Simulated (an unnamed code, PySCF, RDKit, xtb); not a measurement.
# C4H10B+: a search for the lowest isomer

Only the formula C4H10B+ is given (charge +1). Aim: find the structure of lowest free energy at 298.15 K, then its properties.

The funnel: GFN2-xTB relaxations, single points with a density functional, relaxations at PBE0-D3(BJ)/def2-SVP, harmonic vibrations, and a last energy at a higher level. All values are calculated.

7 further runs of the same task are left out: 7 set aside as unsound or not needed.

**1. Possible bonding patterns**

All bonding patterns within simple valence rules are listed by program: one Lewis structure each, at most two rings and one unusual centre or charged pair. O–O, O–halogen and N–halogen bonds and N–N–N chains are not drawn. That gives 55 candidates.

c006 [CH2+]C[BH2-][CH+]C; c021 [BH3-][CH+]CC[CH2+]; c027 [BH3-][CH+][C+](C)C; c056 [CH2+]B(C)CC; c077 [BH+]C(C)(C)C; c153 [BH3-][C+]([CH2+])CC; c214 [BH+]CC(C)C; c223 [CH2+][BH2-][CH+]CC; c238 C[CH+]BCC; c288 CC[B+]CC; c294 [CH2+][BH-]([CH2+])CC; c308 BC[C@H]([CH2+])C; c327 [CH2+][C@H](C)BC; c349 B[C@H]([CH2+])CC; c354 [CH2+]C[B@H-]([CH2+])C; c378 [CH2+][CH+][BH2-]CC; c406 CBC[CH+]C; c443 [CH2+]CBCC; c451 [BH3-][CH+][CH+]CC; c475 B[C@H](C)[CH+]C; c480 [CH2+][BH2-][C@H]([CH2+])C; c483 B[CH+]CCC; c524 [CH2+]BC(C)C; c539 C[B+]CCC; c558 [CH2+][B-]([CH2+])(C)C; c571 [CH2+]CCBC; c577 CB[C+](C)C; c617 [BH+][C@H](C)CC; c637 BCCC[CH2+]; c643 [CH2+]CB(C)C; c680 C[CH+][BH2-][CH+]C; c681 BCC[CH+]C; c685 C[CH+]B(C)C; c693 [CH2+][BH2-][C+](C)C; c695 B[CH+]C(C)C; c703 BC[C+](C)C; c707 [BH3-][C+](C)[CH+]C; c721 [CH2+][BH2-]C[CH+]C; c724 B[C@H](C)C[CH2+]; c733 C[BH2-][CH+][CH+]C; and 15 more.

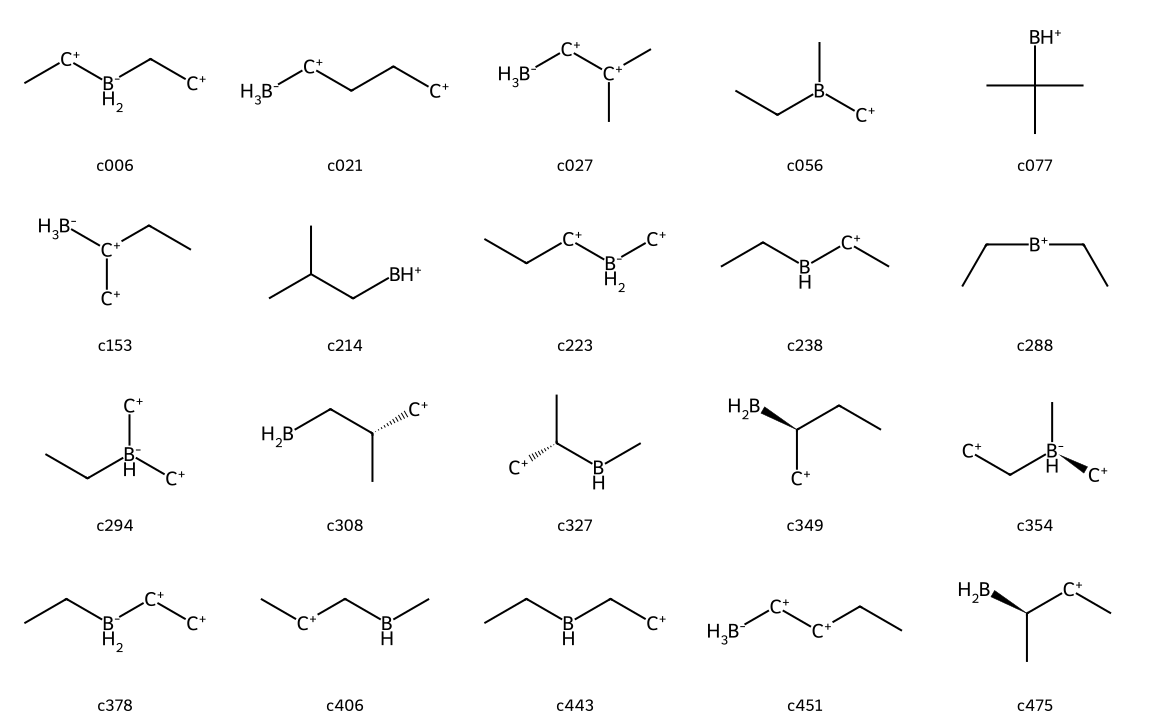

Structural formulas of the candidates (the first 20).

Candidates are built by distance geometry, with a force field where one applies, in up to four conformers (letters a to d).

**2. Search with GFN2-xTB**

All 102 starts are relaxed the same way. One of them, c823b (enumerated, embedded by distance geometry and UFF), in full:

Input file start.xyz:

```xyz
15
c823b
C     -0.906897    -2.796523    -3.297774
C      0.457947    -1.714561    -1.060121
C      0.531320    -0.822175     0.104561
C      0.797882     0.575413    -0.343962
B     -0.787980    -1.776452    -2.046397
H     -1.848872    -2.575085    -3.858286
H     -0.019182    -2.635375    -3.950345
H     -0.860580    -3.830729    -2.871253
H     -1.651908    -0.959440    -1.917097
H      1.214406    -2.499959    -1.211348
H      1.323648    -1.166476     0.761809
H     -0.426142    -0.864988     0.649399
H      1.756806     0.638523    -0.960896
H      0.900787     1.276279     0.510279
H     -0.000525     0.967252    -1.006304
```

On the command line:

```
$ xtb start.xyz --gfn 2 --opt --chrg 1
```

The program printed, shortened:

```text
* xtb version 6.7.1
[...]
          :  # basis functions                  30          :
[...]
          :  # electrons                        28          :
[...]
          :  Hamiltonian                  GFN2-xTB          :
[...]
          :  net charge                          1          :
          :  unpaired electrons                  0          :
[...]
   *** convergence criteria satisfied after 14 iterations ***
[...]
   *** GEOMETRY OPTIMIZATION CONVERGED AFTER 54 ITERATIONS ***
[...]
   *** convergence criteria satisfied after 3 iterations ***
[...]
         ::                     SUMMARY                     ::
         :::::::::::::::::::::::::::::::::::::::::::::::::::::
         :: total energy             -14.390325207075 Eh    ::
         :: gradient norm              0.000462831132 Eh/a0 ::
         :: HOMO-LUMO gap              4.281889278084 eV    ::
         ::.................................................::
         :: SCC energy               -14.612992124433 Eh    ::
         :: -> isotropic ES            0.111837851267 Eh    ::
         :: -> anisotropic ES         -0.012079683732 Eh    ::
         :: -> anisotropic XC          0.009446879610 Eh    ::
         :: -> dispersion             -0.005784270117 Eh    ::
         :: repulsion energy           0.222666917358 Eh    ::
         :: add. restraining           0.000000000000 Eh    ::
         :: total charge               1.000000000000 e     ::
         :::::::::::::::::::::::::::::::::::::::::::::::::::::
[...]
        14        2.0000           -0.5922461             -16.1158 (HOMO)
        15                         -0.4348896             -11.8339 (LUMO)
[...]
          | TOTAL ENERGY              -14.390325207075 Eh   |
          | GRADIENT NORM               0.000462831132 Eh/α |
          | HOMO-LUMO GAP               4.281889278084 eV   |
           -------------------------------------------------
[...]
```

**3. Distinct minima at GFN2-xTB**

101 of the 102 relaxations converged; 35 ended on a minimum already found. 66 distinct structures remain, the lowest 22 here:

```
label  start                    SMILES after     spin  energy (kcal/mol)           note
c308b  drawn                      BC[C+](C)C  singlet                0.0  bonds changed
c539b  drawn                        C[B+]CCC  singlet                7.2               
c056b  drawn                        C[B+]CCC  singlet                7.5  bonds changed
c294b  drawn                        C[B+]CCC  singlet                7.5  bonds changed
c475a  drawn     [CH3][CH][CH]1[BH2][CH3]1 ‡  singlet                7.6  bonds changed
c577a  drawn                      CB[C+](C)C  singlet                8.2               
c703b  drawn                      BC[C+](C)C  singlet                9.5               
c721b  drawn                       CBC[CH+]C  singlet                9.7  bonds changed
c816a  drawn                      C[B+]C(C)C  singlet                9.8               
c480a  drawn                       CBC[CH+]C  singlet               10.1  bonds changed
c617a  drawn                      B[C+](C)CC  singlet               10.3  bonds changed
c327a  drawn                       CBC[CH+]C  singlet               11.1  bonds changed
c406b  drawn                       CBC[CH+]C  singlet               11.4               
c288b  drawn                        CC[B+]CC  singlet               11.9               
c558a  drawn                        CC[B+]CC  singlet               11.9  bonds changed
c288a  drawn                        CC[B+]CC  singlet               12.0               
c838a  drawn                      B[C+](C)CC  singlet               12.0               
c724b  drawn                 B[C@H](C)[CH+]C  singlet               13.4  bonds changed
c349b  drawn                       BC[CH+]CC  singlet               13.9  bonds changed
c349a  drawn  [CH3][CH]1[CH2]2[BH2][CH2]12 ‡  singlet               14.1  bonds changed
c021a  drawn                       BC[CH+]CC  singlet               14.5  bonds changed
c724a  drawn  [CH3][CH]12[BH2][CH2]1[CH2]2 ‡  singlet               15.3  bonds changed
```

‡ marks the bonded skeleton alone, with all bonds drawn single: no Lewis structure was assigned that passes a check against the bond lengths.

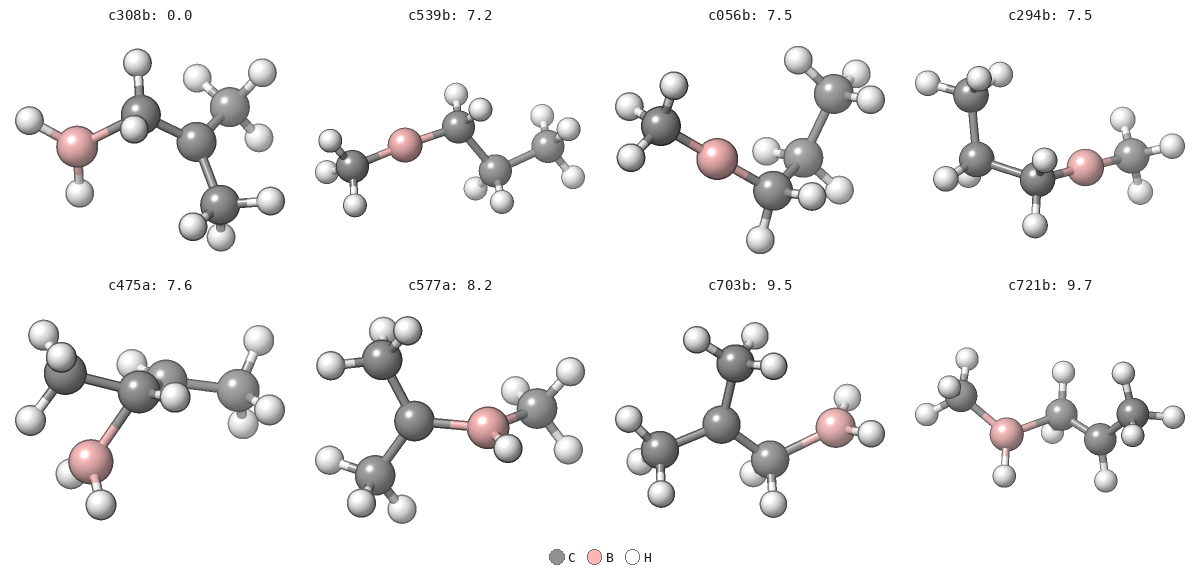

The 8 lowest minima that did not fall apart, with their GFN2-xTB energies in kcal/mol.

**4. Screening with a density functional**

A choice of the minima (the low ones first, few conformers of a pattern, up to a cap) and the lowest that fell apart get a single point at r2SCAN-D4/def2-SVP on the tight-binding geometry, and one at HF/STO-3G for comparison. The lowest singlets are also tried as triplets at the same geometry (label ending in t). Within 40 kcal/mol but not screened, among others: c294b, c327a, c406b, c288a, c021a, c724a, c571b, c985b, c931a, c695a and 28 more. The first, c308b:

Input file input.yaml:

```yaml
crystal:
  periodic: [false, false, false]
  atoms:
    - {symbol: C, position_ang: [-0.862360, 1.323252, -0.757223]}
    - {symbol: C, position_ang: [-0.053217, 0.243726, -0.291264]}
    - {symbol: C, position_ang: [-0.267100, -0.346812, 1.023064]}
    - {symbol: C, position_ang: [0.987430, -0.309890, -1.151889]}
    - {symbol: B, position_ang: [-2.286590, 0.761732, -1.264931]}
    - {symbol: H, position_ang: [-2.929053, 1.507500, -1.881328]}
    - {symbol: H, position_ang: [-2.641067, -0.314909, -1.008036]}
    - {symbol: H, position_ang: [-0.409970, 1.908426, -1.556622]}
    - {symbol: H, position_ang: [-1.212561, 1.984758, 0.042617]}
    - {symbol: H, position_ang: [-0.493617, -1.412107, 0.927945]}
    - {symbol: H, position_ang: [0.669022, -0.325893, 1.588914]}
    - {symbol: H, position_ang: [-1.048204, 0.141379, 1.598799]}
    - {symbol: H, position_ang: [1.275709, -1.322509, -0.879779]}
    - {symbol: H, position_ang: [0.723392, -0.252788, -2.207523]}
    - {symbol: H, position_ang: [1.880060, 0.318003, -1.043053]}
basis:
  gaussian:
    orbitals: def2-SVP
total_charge: 1
hamiltonian:
  xc: r2scan
  dispersion: d4
scf:
  lower_state_search: "off"
```

On the command line:

```
$ dft run input.yaml --threads 2 --pin off --max-ram 4350MiB --events-out events.jsonl --progress --plain --runs-dir runs
```

The program printed, shortened:

```text
Warning: RAYON_NUM_THREADS=2 ignored (pool sized by the plan → 2); use --threads N
Functional definition: r2SCAN
  name "r2SCAN"
[...]
1366 factors; their error is unknown
[...]
mean field -4972.07253439 eV, -182.7202954469 hartree, gradient 3.5e-6 eV, S^2 0.000000; 0 other end points of the search recorded, 0 dependent functions left out
reference -4972.07254515 eV, -182.7202958426 hartree; 19, 19 occupied and 101, 101 virtual orbitals, 1366 factors
Total energy: -4972.13539905 eV, -182.7226056805 hartree
Checks for a lower state left out: stability, starts, cluster_reference, orbital_swaps, neighbouring_geometries, increment
```

It took 1.8 s on 2 threads of Intel Xeon 6975P-C (Granite Rapids), shared host.

Relative energies in kcal/mol, each column from its lowest structure that stays in one piece:

```
 label                          SMILES     spin  GFN2-xTB  HF/STO-3G  r2SCAN-D4/def2-SVP
 c539b                        C[B+]CCC  singlet       7.2        0.0                 0.0
 c056b                        C[B+]CCC  singlet       7.5        0.3                 0.3
 c816a                      C[B+]C(C)C  singlet       9.8        0.6                 1.4
 c288b                        CC[B+]CC  singlet      11.9        1.0                 3.2
 c558a                        CC[B+]CC  singlet      11.9        1.0                 3.3
 c721b                       CBC[CH+]C  singlet       9.7       17.9                11.5
 c480a                       CBC[CH+]C  singlet      10.1       18.1                12.1
 c577a                      CB[C+](C)C  singlet       8.2        9.9                12.6
 c308b                      BC[C+](C)C  singlet       0.0       15.4                17.0
 c475a     [CH3][CH][CH]1[BH2][CH3]1 ‡  singlet       7.6       42.4                19.9
 c724b                 B[C@H](C)[CH+]C  singlet      13.4       32.4                29.2
 c617a                      B[C+](C)CC  singlet      10.3       23.1                29.4
 c349b                       BC[CH+]CC  singlet      13.9       29.9                29.7
 c703b                      BC[C+](C)C  singlet       9.5       27.4                29.9
 c838a                      B[C+](C)CC  singlet      12.0       22.5                30.2
 c349a  [CH3][CH]1[CH2]2[BH2][CH2]12 ‡  singlet      14.1       55.3                35.4
c816at                      C[B+]C(C)C  triplet         –          –               127.6
c539bt                        C[B+]CCC  triplet         –          –               129.1
```

‡ marks the bonded skeleton alone, with all bonds drawn single: no Lewis structure was assigned that passes a check against the bond lengths.

Measured from c539b, GFN2-xTB misplaces c349a by 28 kcal/mol against r2SCAN-D4/def2-SVP, so minima dropped on its energies alone could hide the lowest isomer.

**5. Relaxing the best candidates**

6 candidates are relaxed at PBE0-D3(BJ)/def2-SVP (chosen among the lowest in one piece). The first, c539b:

Input file input.yaml:

```yaml
crystal:
  periodic: [false, false, false]
  atoms:
    - {symbol: C, position_ang: [-1.880159, -1.760512, 1.045551]}
    - {symbol: C, position_ang: [-0.694684, -0.400498, -1.282219]}
    - {symbol: C, position_ang: [0.872235, -0.515820, -1.341808]}
    - {symbol: C, position_ang: [1.389485, 0.148964, -2.605038]}
    - {symbol: B, position_ang: [-1.329570, -1.060935, -0.130244]}
    - {symbol: H, position_ang: [-1.898148, -2.848480, 0.914958]}
    - {symbol: H, position_ang: [-1.302162, -1.569670, 1.956920]}
    - {symbol: H, position_ang: [-2.910213, -1.465551, 1.273361]}
    - {symbol: H, position_ang: [-0.932087, 0.671659, -1.327462]}
    - {symbol: H, position_ang: [-1.074918, -0.806691, -2.231524]}
    - {symbol: H, position_ang: [1.157061, -1.566979, -1.329546]}
    - {symbol: H, position_ang: [1.298242, -0.033278, -0.463240]}
    - {symbol: H, position_ang: [1.130715, 1.204350, -2.631179]}
    - {symbol: H, position_ang: [2.472858, 0.066470, -2.633417]}
    - {symbol: H, position_ang: [0.992312, -0.331316, -3.495937]}
basis:
  gaussian:
    orbitals: def2-SVP
relax:
  f_tol: 0.003
scf:
  lower_state_search: off
hamiltonian:
  xc: {name: PBE0}
  dispersion: d3bj
total_charge: 1
```

On the command line:

```
$ dft run input.yaml --threads 2 --pin off --max-ram 4350MiB --events-out events.jsonl --progress --plain --runs-dir runs
```

The program printed:

```text
Warning: RAYON_NUM_THREADS=2 ignored (pool sized by the plan → 2); use --threads N
The last accepted step is kept in runs//last_step.txt (removed where the run ends without a failure and the disk answers)
Functional definition: PBE0
  name "PBE0"
  parameter a = 0.25
  parameter kappa = 0.804
  parameter beta = 0.06672455060314922
  exchange = (1 - a)*pbe_x(kappa = kappa, mu = beta*pi^2/3) + a*exact_x
  correlation = pbe_c(beta = beta)
these checks for a lower state are left out or cut short: stability, starts, cluster_reference, orbital_swaps, neighbouring_geometries, increment
1374 factors; integrals over basis functions are off by at most 3.6e-4 eV
mean field evaluation 1: about -4954.7559 eV, gradient 7.9e1 eV
mean field evaluation 2: about -4944.8229 eV, gradient 9.7e1 eV
mean field evaluation 4: about -4969.7934 eV, gradient 3.6e0 eV
mean field evaluation 8: about -4969.8553 eV, gradient 4.4e-2 eV
mean field evaluation 16: about -4969.8554 eV, gradient 4.4e-6 eV
mean field -4969.85535423 eV, -182.6388155791 hartree, gradient 4.5e-6 eV, S^2 0.000000; 0 other end points of the search recorded, 0 dependent functions left out
the calculation of the forces begins
reference -4969.85538467 eV, -182.6388166976 hartree; 19, 19 occupied and 101, 101 virtual orbitals, 1374 factors
relax step   1: F+E_penalty+E_count = -4970.09117420 eV  Δ(F+E_penalty+E_count) = +0.000e0 eV  max|allowed force component| = 6.856e-1 eV/Å  Δτ_max = 0.0000 Å  (15 SCF iters, accepted)
these checks for a lower state are left out or cut short: stability, starts, cluster_reference, orbital_swaps, neighbouring_geometries, increment
1374 factors; integrals over basis functions are off by at most 3.8e-4 eV
mean field -4969.92286653 eV, -182.6412966103 hartree, gradient 7.6e-7 eV, S^2 0.000000; 0 other end points of the search recorded, 0 dependent functions left out
the calculation of the forces begins
reference -4969.92289711 eV, -182.6412977341 hartree; 19, 19 occupied and 101, 101 virtual orbitals, 1374 factors
relax step   2: F+E_penalty+E_count = -4970.15862904 eV  Δ(F+E_penalty+E_count) = -6.745e-2 eV  max|allowed force component| = 3.842e-1 eV/Å  Δτ_max = 0.0652 Å  (19 SCF iters, accepted)
these checks for a lower state are left out or cut short: stability, starts, cluster_reference, orbital_swaps, neighbouring_geometries, increment
1374 factors; integrals over basis functions are off by at most 3.8e-4 eV
mean field evaluation 32: about -4969.9337 eV, gradient 7.5e-7 eV
mean field -4969.93368069 eV, -182.6416940233 hartree, gradient 7.5e-7 eV, S^2 0.000000; 0 other end points of the search recorded, 0 dependent functions left out
the calculation of the forces begins
reference -4969.93371135 eV, -182.6416951501 hartree; 19, 19 occupied and 101, 101 virtual orbitals, 1374 factors
relax step   3: F+E_penalty+E_count = -4970.16933716 eV  Δ(F+E_penalty+E_count) = -1.071e-2 eV  max|allowed force component| = 1.114e-1 eV/Å  Δτ_max = 0.0410 Å  (19 SCF iters, accepted)
[... from here on, the SCF cycles and remarks between the steps are left out ...]
relax step   4: F+E_penalty+E_count = -4970.17012964 eV  Δ(F+E_penalty+E_count) = -7.925e-4 eV  max|allowed force component| = 3.227e-2 eV/Å  Δτ_max = 0.0184 Å  (20 SCF iters, accepted)
relax step   5: F+E_penalty+E_count = -4970.17088643 eV  Δ(F+E_penalty+E_count) = -7.568e-4 eV  max|allowed force component| = 4.927e-2 eV/Å  Δτ_max = 0.0416 Å  (19 SCF iters, accepted)
relax step   6: F+E_penalty+E_count = -4970.17125754 eV  Δ(F+E_penalty+E_count) = -3.711e-4 eV  max|allowed force component| = 2.878e-2 eV/Å  Δτ_max = 0.0297 Å  (20 SCF iters, accepted)
relax step   7: F+E_penalty+E_count = -4970.17136272 eV  Δ(F+E_penalty+E_count) = -1.052e-4 eV  max|allowed force component| = 1.518e-2 eV/Å  Δτ_max = 0.0214 Å  (20 SCF iters, accepted)
relax step   8: F+E_penalty+E_count = -4970.17143262 eV  Δ(F+E_penalty+E_count) = -6.990e-5 eV  max|allowed force component| = 1.326e-2 eV/Å  Δτ_max = 0.0204 Å  (19 SCF iters, accepted)
relax step   9: F+E_penalty+E_count = -4970.17150927 eV  Δ(F+E_penalty+E_count) = -7.665e-5 eV  max|allowed force component| = 3.285e-2 eV/Å  Δτ_max = 0.0395 Å  (19 SCF iters, accepted)
relax step  10: F+E_penalty+E_count = -4970.17156739 eV  Δ(F+E_penalty+E_count) = -5.812e-5 eV  max|allowed force component| = 2.356e-2 eV/Å  Δτ_max = 0.0066 Å  (12 SCF iters, accepted)
relax step  11: F+E_penalty+E_count = -4970.17165671 eV  Δ(F+E_penalty+E_count) = -8.932e-5 eV  max|allowed force component| = 1.463e-2 eV/Å  Δτ_max = 0.0303 Å  (19 SCF iters, accepted)
relax step  12: F+E_penalty+E_count = -4970.17169365 eV  Δ(F+E_penalty+E_count) = -3.694e-5 eV  max|allowed force component| = 2.019e-2 eV/Å  Δτ_max = 0.0320 Å  (19 SCF iters, accepted)
relax step  13: F+E_penalty+E_count = -4970.17171900 eV  Δ(F+E_penalty+E_count) = -2.535e-5 eV  max|allowed force component| = 1.340e-2 eV/Å  Δτ_max = 0.0081 Å  (12 SCF iters, accepted)
relax step  14: F+E_penalty+E_count = -4970.17174665 eV  Δ(F+E_penalty+E_count) = -2.765e-5 eV  max|allowed force component| = 5.218e-3 eV/Å  Δτ_max = 0.0158 Å  (12 SCF iters, accepted)
relax step  15: F+E_penalty+E_count = -4970.17175939 eV  Δ(F+E_penalty+E_count) = -1.274e-5 eV  max|allowed force component| = 8.020e-3 eV/Å  Δτ_max = 0.0189 Å  (12 SCF iters, accepted)
relax step  16: F+E_penalty+E_count = -4970.17175972 eV  Δ(F+E_penalty+E_count) = -3.291e-7 eV  max|allowed force component| = 9.258e-3 eV/Å  Δτ_max = 0.0117 Å  (12 SCF iters, accepted)
relax step  17: F+E_penalty+E_count = -4970.17176686 eV  Δ(F+E_penalty+E_count) = -7.141e-6 eV  max|allowed force component| = 3.234e-3 eV/Å  Δτ_max = 0.0029 Å  (11 SCF iters, accepted)
these checks for a lower state are left out or cut short: stability, starts, cluster_reference, orbital_swaps, neighbouring_geometries, increment
1374 factors; integrals over basis functions are off by at most 3.9e-4 eV
mean field evaluation 128: about -4969.9369 eV, gradient 3.3e-5 eV
mean field -4969.93689914 eV, -182.6418122992 hartree, gradient 1.3e-6 eV, S^2 0.000000; 0 other end points of the search recorded, 0 dependent functions left out
the calculation of the forces begins
reference -4969.93692962 eV, -182.6418134191 hartree; 19, 19 occupied and 101, 101 virtual orbitals, 1374 factors
relax step  18: F+E_penalty+E_count = -4970.17176757 eV  Δ(F+E_penalty+E_count) = -7.121e-7 eV  max|allowed force component| = 1.148e-3 eV/Å  Δτ_max = 0.0025 Å  (11 SCF iters, accepted)
Total energy: -4970.17179805 eV, -182.6504446748 hartree
Atom 0 at    -1.893237    -1.747910     1.064195 Å, force    -0.000593     0.000227    -0.000496 eV/Å
Atom 1 at    -0.667333    -0.407863    -1.267736 Å, force     0.001148     0.000095    -0.000111 eV/Å
Atom 2 at     0.879998    -0.557618    -1.385193 Å, force    -0.000849    -0.000200     0.000434 eV/Å
Atom 3 at     1.406258     0.165511    -2.612355 Å, force    -0.000033     0.000200    -0.000326 eV/Å
Atom 4 at    -1.286426    -1.074278    -0.105995 Å, force    -0.000345    -0.000116     0.000096 eV/Å
Atom 5 at    -1.690439    -2.835117     1.026029 Å, force    -0.000069     0.000529     0.000148 eV/Å
Atom 6 at    -1.468640    -1.340477     2.001377 Å, force    -0.000168    -0.000232    -0.000209 eV/Å
Atom 7 at    -2.988688    -1.592559     1.075256 Å, force     0.000913    -0.000444     0.000415 eV/Å
Atom 8 at    -0.962435     0.662960    -1.213820 Å, force    -0.000057    -0.000155    -0.000125 eV/Å
Atom 9 at    -1.177495    -0.806890    -2.171706 Å, force    -0.000033     0.000180     0.000117 eV/Å
Atom 10 at     1.134113    -1.627797    -1.432247 Å, force     0.000066     0.000048     0.000060 eV/Å
Atom 11 at     1.349270    -0.157065    -0.473371 Å, force    -0.000010    -0.000063    -0.000054 eV/Å
Atom 12 at     1.187627     1.243257    -2.571857 Å, force     0.000011    -0.000041    -0.000038 eV/Å
Atom 13 at     2.497324     0.046969    -2.674968 Å, force    -0.000002    -0.000067     0.000061 eV/Å
Atom 14 at     0.971069    -0.239410    -3.538433 Å, force     0.000021     0.000038     0.000027 eV/Å
Dipole moment:    -0.776988    -0.307953     0.646926 e Å
Checks for a lower state left out: stability, starts, cluster_reference, orbital_swaps, neighbouring_geometries, increment
```

Wall time 25 s (2 threads of Intel Xeon 6975P-C (Granite Rapids), shared host).

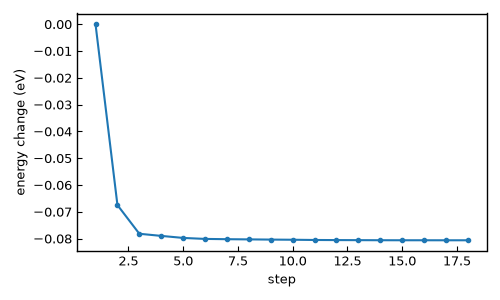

Energy along the run, all evaluated steps.

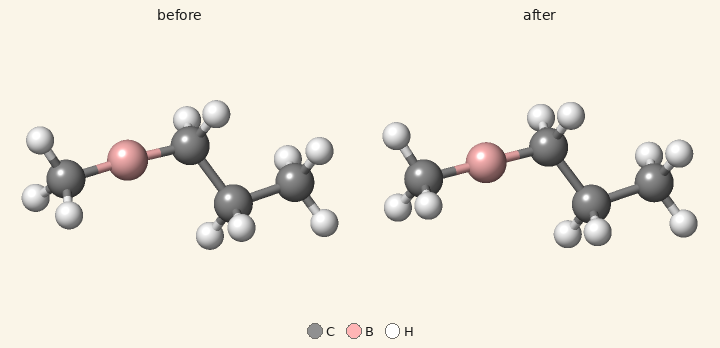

Before and after, at one scale.

After the run. Bond lengths: C2–C3 1.559 Å, C3–C4 1.518 Å, C1–B5 1.480 Å, C2–B5 1.475 Å, C1–H6 1.107 Å, C1–H7 1.107 Å, C1–H8 1.106 Å, C2–H9 1.112 Å, C2–H10 1.112 Å, C3–H11 1.101 Å, C3–H12 1.101 Å, C4–H13 1.100 Å, C4–H14 1.099 Å, C4–H15 1.100 Å. Some angles: C2–C3–C4 111.0°, C3–C2–B5 115.6°, C1–B5–C2 179.4°, C2–C3–H11 109.0°, C2–C3–H12 109.0°, C4–C3–H11 110.4°, C4–C3–H12 110.4°, C3–C2–H9 111.1°, C3–C2–H10 111.1°, B5–C2–H9 106.6°.

(Part 1 of 3 ends here.)
